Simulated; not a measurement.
# Molecular dynamics of BSiH$_{7}$S (part 1 of 5)

System: BSiH$_{7}$S.
Method: RKS revPBE/def2-SVP.

It belongs to a series of runs on one base structure; here: dynamics from the highest image of the converged band. Figures and captions count atoms from 1; the log counts them from 0 in places.

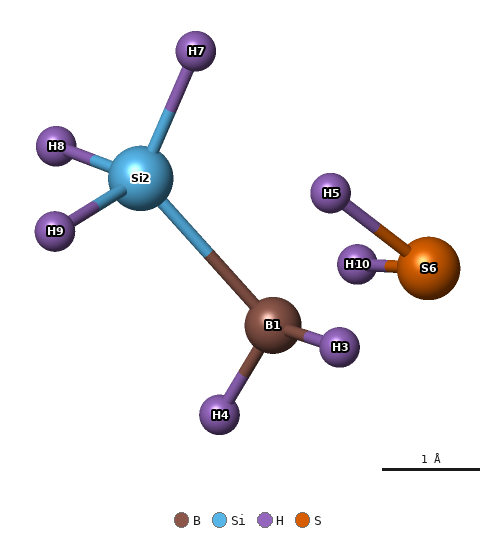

Fig. 1: The starting structure (ball-and-stick view, seen at a tilt; atoms are numbered from 1 in the order of the input). Bond lengths as drawn: B–H 1.22 Å, B–Si 2.08 Å, H–S 1.36 to 1.45 Å and H–Si 1.51 Å.

Input file
```yaml
crystal:
  periodic: [false, false, false]
  atoms:
    - { symbol: B, position_ang: [-0.263619, -0.913246, 0.081972] }
    - { symbol: Si, position_ang: [1.126648, 0.480589, -0.574847] }
    - { symbol: H, position_ang: [-0.679551, -1.593284, -0.840102] }
    - { symbol: H, position_ang: [0.145098, -1.459577, 1.091435] }
    - { symbol: H, position_ang: [-1.031185, 0.530554, -0.015875] }
    - { symbol: S, position_ang: [-2.167295, -0.025265, 0.684174] }
    - { symbol: H, position_ang: [0.677184, 1.410353, -1.681121] }
    - { symbol: H, position_ang: [1.669884, 1.360602, 0.527633] }
    - { symbol: H, position_ang: [2.266102, -0.349529, -1.115508] }
    - { symbol: H, position_ang: [-1.743367, 0.558906, 1.842341] }
basis:
  gaussian: { orbitals: def2-SVP }
hamiltonian:
  xc: revpbe
md:
  timestep: 0.5
  n_steps: 200
  ensemble: nve
  temperature: 300.0
  initial_velocities: maxwell_boltzmann
  seed: 12111
```

Machine: 2 threads of Arm Neoverse V2, 24 GiB of memory available, shared host.

Command:
```bash
dft run input.yaml --threads 2 --pin off --max-ram 3072MiB --backend cpu --events-out ev --progress --plain --runs-dir out
```

Output
```
Engine: dft, aarch64-unknown-linux-gnu
Functional definition: revPBE
  parameter kappa = 1.245
  parameter beta = 0.06672455060314922
  exchange = pbe_x(kappa = kappa, mu = beta*pi^2/3)
  correlation = pbe_c(beta = beta)
961 factors; their error is unknown
mean field evaluation 1: about -19487.6525 eV, gradient 3.3e1 eV
mean field evaluation 2: about -19480.0236 eV, gradient 5.4e1 eV
mean field evaluation 4: about -19491.7205 eV, gradient 3.9e0 eV
mean field evaluation 8: about -19491.7738 eV, gradient 3.8e-2 eV
mean field evaluation 16: about -19491.7154 eV, gradient 3.7e-5 eV
mean field -19491.71542545 eV, -716.3073299260 hartree, gradient 3.7e-5 eV, S^2 0.000000; 0 other end points of the search recorded, 0 dependent functions left out
the calculation of the forces begins
reference -19491.71546897 eV, -716.3073315253 hartree; 21, 21 occupied and 64, 64 virtual orbitals, 961 factors
md step     0: t =     0.00 fs  T =   300.0 K  F+E_penalty+E_count = -19491.71542545 eV  E_kin = 0.310224 eV  conserved = -19491.40520145 eV  (26 SCF iters)
these checks for a lower state are left out or cut short: starts, cluster_reference, orbital_swaps, neighbouring_geometries, increment
961 factors; their error is unknown
mean field -19491.71185611 eV, -716.3071987551 hartree, gradient 1.4e-5 eV, S^2 0.000000; 0 other end points of the search recorded, 0 dependent functions left out
the calculation of the forces begins
reference -19491.71189967 eV, -716.3072003561 hartree; 21, 21 occupied and 64, 64 virtual orbitals, 961 factors
md step     1: t =     0.50 fs  T =   296.6 K  F+E_penalty+E_count = -19491.71185611 eV  E_kin = 0.306700 eV  conserved = -19491.40515651 eV  (28 SCF iters)
[... from here on the SCF iterations and repeated set-up lines of each step are left out, up to the last step ...]
md step     2: t =     1.00 fs  T =   286.7 K  F+E_penalty+E_count = -19491.70156063 eV  E_kin = 0.296494 eV  conserved = -19491.40506698 eV  (27 SCF iters)
md step     3: t =     1.50 fs  T =   271.7 K  F+E_penalty+E_count = -19491.68589372 eV  E_kin = 0.280944 eV  conserved = -19491.40494991 eV  (27 SCF iters)
md step     4: t =     2.00 fs  T =   253.2 K  F+E_penalty+E_count = -19491.66666891 eV  E_kin = 0.261846 eV  conserved = -19491.40482293 eV  (27 SCF iters)
md step     5: t =     2.50 fs  T =   233.2 K  F+E_penalty+E_count = -19491.64587665 eV  E_kin = 0.241174 eV  conserved = -19491.40470260 eV  (27 SCF iters)
md step     6: t =     3.00 fs  T =   213.5 K  F+E_penalty+E_count = -19491.62542134 eV  E_kin = 0.220819 eV  conserved = -19491.40460197 eV  (28 SCF iters)
md step     7: t =     3.50 fs  T =   195.7 K  F+E_penalty+E_count = -19491.60690867 eV  E_kin = 0.202379 eV  conserved = -19491.40452993 eV  (27 SCF iters)
md step     8: t =     4.00 fs  T =   180.8 K  F+E_penalty+E_count = -19491.59149849 eV  E_kin = 0.187008 eV  conserved = -19491.40449087 eV  (27 SCF iters)
md step     9: t =     4.50 fs  T =   169.6 K  F+E_penalty+E_count = -19491.57982930 eV  E_kin = 0.175344 eV  conserved = -19491.40448500 eV  (27 SCF iters)
md step    10: t =     5.00 fs  T =   162.0 K  F+E_penalty+E_count = -19491.57201062 eV  E_kin = 0.167502 eV  conserved = -19491.40450905 eV  (27 SCF iters)
md step    11: t =     5.50 fs  T =   157.7 K  F+E_penalty+E_count = -19491.56767197 eV  E_kin = 0.163115 eV  conserved = -19491.40455746 eV  (29 SCF iters)
md step    12: t =     6.00 fs  T =   156.1 K  F+E_penalty+E_count = -19491.56605238 eV  E_kin = 0.161429 eV  conserved = -19491.40462313 eV  (29 SCF iters)
md step    13: t =     6.50 fs  T =   156.1 K  F+E_penalty+E_count = -19491.56611573 eV  E_kin = 0.161418 eV  conserved = -19491.40469823 eV  (29 SCF iters)
md step    14: t =     7.00 fs  T =   156.6 K  F+E_penalty+E_count = -19491.56668034 eV  E_kin = 0.161906 eV  conserved = -19491.40477446 eV  (29 SCF iters)
md step    15: t =     7.50 fs  T =   156.4 K  F+E_penalty+E_count = -19491.56655865 eV  E_kin = 0.161715 eV  conserved = -19491.40484334 eV  (28 SCF iters)
md step    16: t =     8.00 fs  T =   154.5 K  F+E_penalty+E_count = -19491.56470508 eV  E_kin = 0.159811 eV  conserved = -19491.40489425 eV  (28 SCF iters)
md step    17: t =     8.50 fs  T =   150.3 K  F+E_penalty+E_count = -19491.56037759 eV  E_kin = 0.155461 eV  conserved = -19491.40491632 eV  (28 SCF iters)
md step    18: t =     9.00 fs  T =   143.5 K  F+E_penalty+E_count = -19491.55330127 eV  E_kin = 0.148400 eV  conserved = -19491.40490082 eV  (26 SCF iters)
md step    19: t =     9.50 fs  T =   134.4 K  F+E_penalty+E_count = -19491.54380832 eV  E_kin = 0.138966 eV  conserved = -19491.40484236 eV  (28 SCF iters)
md step    20: t =    10.00 fs  T =   123.9 K  F+E_penalty+E_count = -19491.53291331 eV  E_kin = 0.128171 eV  conserved = -19491.40474273 eV  (29 SCF iters)
md step    21: t =    10.50 fs  T =   113.8 K  F+E_penalty+E_count = -19491.52226660 eV  E_kin = 0.117652 eV  conserved = -19491.40461431 eV  (29 SCF iters)
md step    22: t =    11.00 fs  T =   105.9 K  F+E_penalty+E_count = -19491.51394191 eV  E_kin = 0.109460 eV  conserved = -19491.40448184 eV  (28 SCF iters)
md step    23: t =    11.50 fs  T =   102.2 K  F+E_penalty+E_count = -19491.51005207 eV  E_kin = 0.105676 eV  conserved = -19491.40437603 eV  (28 SCF iters)
md step    24: t =    12.00 fs  T =   104.4 K  F+E_penalty+E_count = -19491.51226827 eV  E_kin = 0.107942 eV  conserved = -19491.40432626 eV  (27 SCF iters)
md step    25: t =    12.50 fs  T =   113.2 K  F+E_penalty+E_count = -19491.52137058 eV  E_kin = 0.117021 eV  conserved = -19491.40434981 eV  (28 SCF iters)
md step    26: t =    13.00 fs  T =   128.2 K  F+E_penalty+E_count = -19491.53698529 eV  E_kin = 0.132540 eV  conserved = -19491.40444537 eV  (28 SCF iters)
md step    27: t =    13.50 fs  T =   148.0 K  F+E_penalty+E_count = -19491.55760876 eV  E_kin = 0.153017 eV  conserved = -19491.40459225 eV  (27 SCF iters)
md step    28: t =    14.00 fs  T =   170.4 K  F+E_penalty+E_count = -19491.58091928 eV  E_kin = 0.176161 eV  conserved = -19491.40475831 eV  (27 SCF iters)
md step    29: t =    14.50 fs  T =   192.8 K  F+E_penalty+E_count = -19491.60426945 eV  E_kin = 0.199359 eV  conserved = -19491.40491049 eV  (27 SCF iters)
md step    30: t =    15.00 fs  T =   212.9 K  F+E_penalty+E_count = -19491.62520358 eV  E_kin = 0.220181 eV  conserved = -19491.40502277 eV  (27 SCF iters)
md step    31: t =    15.50 fs  T =   229.0 K  F+E_penalty+E_count = -19491.64186813 eV  E_kin = 0.236786 eV  conserved = -19491.40508190 eV  (27 SCF iters)
md step    32: t =    16.00 fs  T =   240.0 K  F+E_penalty+E_count = -19491.65323802 eV  E_kin = 0.248153 eV  conserved = -19491.40508499 eV  (27 SCF iters)
md step    33: t =    16.50 fs  T =   245.7 K  F+E_penalty+E_count = -19491.65916473 eV  E_kin = 0.254125 eV  conserved = -19491.40503974 eV  (27 SCF iters)
md step    34: t =    17.00 fs  T =   246.9 K  F+E_penalty+E_count = -19491.66027396 eV  E_kin = 0.255315 eV  conserved = -19491.40495853 eV  (27 SCF iters)
md step    35: t =    17.50 fs  T =   244.6 K  F+E_penalty+E_count = -19491.65777530 eV  E_kin = 0.252918 eV  conserved = -19491.40485712 eV  (27 SCF iters)
md step    36: t =    18.00 fs  T =   240.3 K  F+E_penalty+E_count = -19491.65322387 eV  E_kin = 0.248473 eV  conserved = -19491.40475037 eV  (27 SCF iters)
md step    37: t =    18.50 fs  T =   235.6 K  F+E_penalty+E_count = -19491.64827784 eV  E_kin = 0.243625 eV  conserved = -19491.40465254 eV  (26 SCF iters)
md step    38: t =    19.00 fs  T =   232.0 K  F+E_penalty+E_count = -19491.64447227 eV  E_kin = 0.239898 eV  conserved = -19491.40457473 eV  (27 SCF iters)
md step    39: t =    19.50 fs  T =   230.7 K  F+E_penalty+E_count = -19491.64303671 eV  E_kin = 0.238512 eV  conserved = -19491.40452465 eV  (27 SCF iters)
md step    40: t =    20.00 fs  T =   232.3 K  F+E_penalty+E_count = -19491.64476917 eV  E_kin = 0.240263 eV  conserved = -19491.40450582 eV  (27 SCF iters)
md step    41: t =    20.50 fs  T =   237.4 K  F+E_penalty+E_count = -19491.64997600 eV  E_kin = 0.245458 eV  conserved = -19491.40451795 eV  (27 SCF iters)
md step    42: t =    21.00 fs  T =   245.5 K  F+E_penalty+E_count = -19491.65847439 eV  E_kin = 0.253917 eV  conserved = -19491.40455748 eV  (27 SCF iters)
md step    43: t =    21.50 fs  T =   256.3 K  F+E_penalty+E_count = -19491.66964768 eV  E_kin = 0.265029 eV  conserved = -19491.40461874 eV  (27 SCF iters)
md step    44: t =    22.00 fs  T =   268.7 K  F+E_penalty+E_count = -19491.68253756 eV  E_kin = 0.277843 eV  conserved = -19491.40469453 eV  (27 SCF iters)
md step    45: t =    22.50 fs  T =   281.6 K  F+E_penalty+E_count = -19491.69596052 eV  E_kin = 0.291183 eV  conserved = -19491.40477736 eV  (27 SCF iters)
md step    46: t =    23.00 fs  T =   293.8 K  F+E_penalty+E_count = -19491.70863663 eV  E_kin = 0.303779 eV  conserved = -19491.40485770 eV  (27 SCF iters)
md step    47: t =    23.50 fs  T =   304.0 K  F+E_penalty+E_count = -19491.71933556 eV  E_kin = 0.314409 eV  conserved = -19491.40492680 eV  (27 SCF iters)
md step    48: t =    24.00 fs  T =   311.4 K  F+E_penalty+E_count = -19491.72702991 eV  E_kin = 0.322056 eV  conserved = -19491.40497374 eV  (27 SCF iters)
md step    49: t =    24.50 fs  T =   315.3 K  F+E_penalty+E_count = -19491.73106470 eV  E_kin = 0.326076 eV  conserved = -19491.40498827 eV  (27 SCF iters)
md step    50: t =    25.00 fs  T =   315.6 K  F+E_penalty+E_count = -19491.73131991 eV  E_kin = 0.326359 eV  conserved = -19491.40496072 eV  (26 SCF iters)
md step    51: t =    25.50 fs  T =   312.8 K  F+E_penalty+E_count = -19491.72834450 eV  E_kin = 0.323456 eV  conserved = -19491.40488811 eV  (26 SCF iters)
md step    52: t =    26.00 fs  T =   308.1 K  F+E_penalty+E_count = -19491.72340244 eV  E_kin = 0.318628 eV  conserved = -19491.40477426 eV  (27 SCF iters)
md step    53: t =    26.50 fs  T =   303.4 K  F+E_penalty+E_count = -19491.71839007 eV  E_kin = 0.313756 eV  conserved = -19491.40463438 eV  (27 SCF iters)
md step    54: t =    27.00 fs  T =   300.8 K  F+E_penalty+E_count = -19491.71558223 eV  E_kin = 0.311088 eV  conserved = -19491.40449449 eV  (27 SCF iters)
md step    55: t =    27.50 fs  T =   302.5 K  F+E_penalty+E_count = -19491.71722132 eV  E_kin = 0.312835 eV  conserved = -19491.40438607 eV  (27 SCF iters)
md step    56: t =    28.00 fs  T =   310.1 K  F+E_penalty+E_count = -19491.72502779 eV  E_kin = 0.320690 eV  conserved = -19491.40433743 eV  (27 SCF iters)
md step    57: t =    28.50 fs  T =   324.3 K  F+E_penalty+E_count = -19491.73976557 eV  E_kin = 0.335401 eV  conserved = -19491.40436413 eV  (26 SCF iters)
md step    58: t =    29.00 fs  T =   344.8 K  F+E_penalty+E_count = -19491.76100658 eV  E_kin = 0.356544 eV  conserved = -19491.40446286 eV  (28 SCF iters)
md step    59: t =    29.50 fs  T =   370.0 K  F+E_penalty+E_count = -19491.78718469 eV  E_kin = 0.382572 eV  conserved = -19491.40461254 eV  (28 SCF iters)
md step    60: t =    30.00 fs  T =   397.6 K  F+E_penalty+E_count = -19491.81592643 eV  E_kin = 0.411147 eV  conserved = -19491.40477991 eV  (28 SCF iters)
md step    61: t =    30.50 fs  T =   425.1 K  F+E_penalty+E_count = -19491.84455743 eV  E_kin = 0.439625 eV  conserved = -19491.40493215 eV  (28 SCF iters)
md step    62: t =    31.00 fs  T =   450.2 K  F+E_penalty+E_count = -19491.87062339 eV  E_kin = 0.465579 eV  conserved = -19491.40504414 eV  (27 SCF iters)
md step    63: t =    31.50 fs  T =   471.1 K  F+E_penalty+E_count = -19491.89229596 eV  E_kin = 0.487194 eV  conserved = -19491.40510227 eV  (27 SCF iters)
md step    64: t =    32.00 fs  T =   486.9 K  F+E_penalty+E_count = -19491.90859270 eV  E_kin = 0.503486 eV  conserved = -19491.40510623 eV  (27 SCF iters)
md step    65: t =    32.50 fs  T =   497.4 K  F+E_penalty+E_count = -19491.91940164 eV  E_kin = 0.514337 eV  conserved = -19491.40506496 eV  (27 SCF iters)
md step    66: t =    33.00 fs  T =   503.2 K  F+E_penalty+E_count = -19491.92535565 eV  E_kin = 0.520363 eV  conserved = -19491.40499231 eV  (27 SCF iters)
md step    67: t =    33.50 fs  T =   505.5 K  F+E_penalty+E_count = -19491.92761706 eV  E_kin = 0.522713 eV  conserved = -19491.40490448 eV  (27 SCF iters)
md step    68: t =    34.00 fs  T =   505.6 K  F+E_penalty+E_count = -19491.92762577 eV  E_kin = 0.522809 eV  conserved = -19491.40481646 eV  (27 SCF iters)
md step    69: t =    34.50 fs  T =   504.9 K  F+E_penalty+E_count = -19491.92685685 eV  E_kin = 0.522116 eV  conserved = -19491.40474075 eV  (27 SCF iters)
md step    70: t =    35.00 fs  T =   504.7 K  F+E_penalty+E_count = -19491.92661280 eV  E_kin = 0.521927 eV  conserved = -19491.40468623 eV  (27 SCF iters)
md step    71: t =    35.50 fs  T =   506.0 K  F+E_penalty+E_count = -19491.92786836 eV  E_kin = 0.523210 eV  conserved = -19491.40465853 eV  (27 SCF iters)
md step    72: t =    36.00 fs  T =   509.2 K  F+E_penalty+E_count = -19491.93117189 eV  E_kin = 0.526512 eV  conserved = -19491.40465953 eV  (26 SCF iters)
md step    73: t =    36.50 fs  T =   514.4 K  F+E_penalty+E_count = -19491.93660640 eV  E_kin = 0.531918 eV  conserved = -19491.40468802 eV  (26 SCF iters)
md step    74: t =    37.00 fs  T =   521.3 K  F+E_penalty+E_count = -19491.94380484 eV  E_kin = 0.539065 eV  conserved = -19491.40473958 eV  (26 SCF iters)
md step    75: t =    37.50 fs  T =   529.2 K  F+E_penalty+E_count = -19491.95201294 eV  E_kin = 0.547205 eV  conserved = -19491.40480829 eV  (26 SCF iters)
md step    76: t =    38.00 fs  T =   537.0 K  F+E_penalty+E_count = -19491.96018285 eV  E_kin = 0.555296 eV  conserved = -19491.40488727 eV  (26 SCF iters)
md step    77: t =    38.50 fs  T =   543.6 K  F+E_penalty+E_count = -19491.96708542 eV  E_kin = 0.562116 eV  conserved = -19491.40496962 eV  (25 SCF iters)
md step    78: t =    39.00 fs  T =   547.7 K  F+E_penalty+E_count = -19491.97143012 eV  E_kin = 0.566384 eV  conserved = -19491.40504662 eV  (26 SCF iters)
md step    79: t =    39.50 fs  T =   548.2 K  F+E_penalty+E_count = -19491.97199765 eV  E_kin = 0.566887 eV  conserved = -19491.40511036 eV  (26 SCF iters)
md step    80: t =    40.00 fs  T =   544.1 K  F+E_penalty+E_count = -19491.96777658 eV  E_kin = 0.562625 eV  conserved = -19491.40515207 eV  (26 SCF iters)
md step    81: t =    40.50 fs  T =   534.7 K  F+E_penalty+E_count = -19491.95810729 eV  E_kin = 0.552945 eV  conserved = -19491.40516183 eV  (26 SCF iters)
md step    82: t =    41.00 fs  T =   520.0 K  F+E_penalty+E_count = -19491.94282697 eV  E_kin = 0.537695 eV  conserved = -19491.40513223 eV  (26 SCF iters)
md step    83: t =    41.50 fs  T =   500.3 K  F+E_penalty+E_count = -19491.92238866 eV  E_kin = 0.517330 eV  conserved = -19491.40505915 eV  (26 SCF iters)
md step    84: t =    42.00 fs  T =   476.7 K  F+E_penalty+E_count = -19491.89791953 eV  E_kin = 0.492974 eV  conserved = -19491.40494555 eV  (26 SCF iters)
md step    85: t =    42.50 fs  T =   451.0 K  F+E_penalty+E_count = -19491.87116229 eV  E_kin = 0.466358 eV  conserved = -19491.40480473 eV  (26 SCF iters)
md step    86: t =    43.00 fs  T =   425.1 K  F+E_penalty+E_count = -19491.84425587 eV  E_kin = 0.439595 eV  conserved = -19491.40466062 eV  (26 SCF iters)
md step    87: t =    43.50 fs  T =   401.1 K  F+E_penalty+E_count = -19491.81935998 eV  E_kin = 0.414816 eV  conserved = -19491.40454424 eV  (26 SCF iters)
md step    88: t =    44.00 fs  T =   380.7 K  F+E_penalty+E_count = -19491.79819285 eV  E_kin = 0.393711 eV  conserved = -19491.40448221 eV  (26 SCF iters)
md step    89: t =    44.50 fs  T =   364.7 K  F+E_penalty+E_count = -19491.78162557 eV  E_kin = 0.377137 eV  conserved = -19491.40448907 eV  (26 SCF iters)
md step    90: t =    45.00 fs  T =   352.9 K  F+E_penalty+E_count = -19491.76946897 eV  E_kin = 0.364909 eV  conserved = -19491.40455995 eV  (27 SCF iters)
md step    91: t =    45.50 fs  T =   344.1 K  F+E_penalty+E_count = -19491.76054582 eV  E_kin = 0.355873 eV  conserved = -19491.40467324 eV  (27 SCF iters)
md step    92: t =    46.00 fs  T =   336.8 K  F+E_penalty+E_count = -19491.75302584 eV  E_kin = 0.348228 eV  conserved = -19491.40479756 eV  (27 SCF iters)
md step    93: t =    46.50 fs  T =   328.8 K  F+E_penalty+E_count = -19491.74491131 eV  E_kin = 0.340010 eV  conserved = -19491.40490103 eV  (27 SCF iters)
md step    94: t =    47.00 fs  T =   318.7 K  F+E_penalty+E_count = -19491.73452076 eV  E_kin = 0.329559 eV  conserved = -19491.40496138 eV  (27 SCF iters)
md step    95: t =    47.50 fs  T =   305.5 K  F+E_penalty+E_count = -19491.72083651 eV  E_kin = 0.315866 eV  conserved = -19491.40497040 eV  (27 SCF iters)
md step    96: t =    48.00 fs  T =   288.9 K  F+E_penalty+E_count = -19491.70365160 eV  E_kin = 0.298720 eV  conserved = -19491.40493137 eV  (25 SCF iters)
md step    97: t =    48.50 fs  T =   269.5 K  F+E_penalty+E_count = -19491.68352732 eV  E_kin = 0.278672 eV  conserved = -19491.40485557 eV  (27 SCF iters)
md step    98: t =    49.00 fs  T =   248.4 K  F+E_penalty+E_count = -19491.66161300 eV  E_kin = 0.256854 eV  conserved = -19491.40475949 eV  (27 SCF iters)
md step    99: t =    49.50 fs  T =   227.0 K  F+E_penalty+E_count = -19491.63939175 eV  E_kin = 0.234731 eV  conserved = -19491.40466030 eV  (27 SCF iters)
md step   100: t =    50.00 fs  T =   206.8 K  F+E_penalty+E_count = -19491.61841613 eV  E_kin = 0.213844 eV  conserved = -19491.40457204 eV  (26 SCF iters)
md step   101: t =    50.50 fs  T =   189.1 K  F+E_penalty+E_count = -19491.60008106 eV  E_kin = 0.195576 eV  conserved = -19491.40450462 eV  (26 SCF iters)
md step   102: t =    51.00 fs  T =   175.0 K  F+E_penalty+E_count = -19491.58545826 eV  E_kin = 0.180994 eV  conserved = -19491.40446379 eV  (26 SCF iters)
md step   103: t =    51.50 fs  T =   165.1 K  F+E_penalty+E_count = -19491.57520091 eV  E_kin = 0.170750 eV  conserved = -19491.40445097 eV  (26 SCF iters)
md step   104: t =    52.00 fs  T =   159.6 K  F+E_penalty+E_count = -19491.56951424 eV  E_kin = 0.165050 eV  conserved = -19491.40446459 eV  (27 SCF iters)
md step   105: t =    52.50 fs  T =   158.3 K  F+E_penalty+E_count = -19491.56817497 eV  E_kin = 0.163674 eV  conserved = -19491.40450142 eV  (27 SCF iters)
md step   106: t =    53.00 fs  T =   160.6 K  F+E_penalty+E_count = -19491.57057989 eV  E_kin = 0.166022 eV  conserved = -19491.40455771 eV  (27 SCF iters)
md step   107: t =    53.50 fs  T =   165.5 K  F+E_penalty+E_count = -19491.57580733 eV  E_kin = 0.171178 eV  conserved = -19491.40462950 eV  (28 SCF iters)
md step   108: t =    54.00 fs  T =   172.1 K  F+E_penalty+E_count = -19491.58268539 eV  E_kin = 0.177973 eV  conserved = -19491.40471221 eV  (27 SCF iters)
md step   109: t =    54.50 fs  T =   179.0 K  F+E_penalty+E_count = -19491.58987246 eV  E_kin = 0.185072 eV  conserved = -19491.40480019 eV  (27 SCF iters)
md step   110: t =    55.00 fs  T =   184.8 K  F+E_penalty+E_count = -19491.59596059 eV  E_kin = 0.191076 eV  conserved = -19491.40488422 eV  (27 SCF iters)
```

The revPBE/def2-SVP dynamics run behind this (10 atoms in its input) took 3.3 min on 2 threads of Arm Neoverse V2. The machine was shared, and the program was a development build.
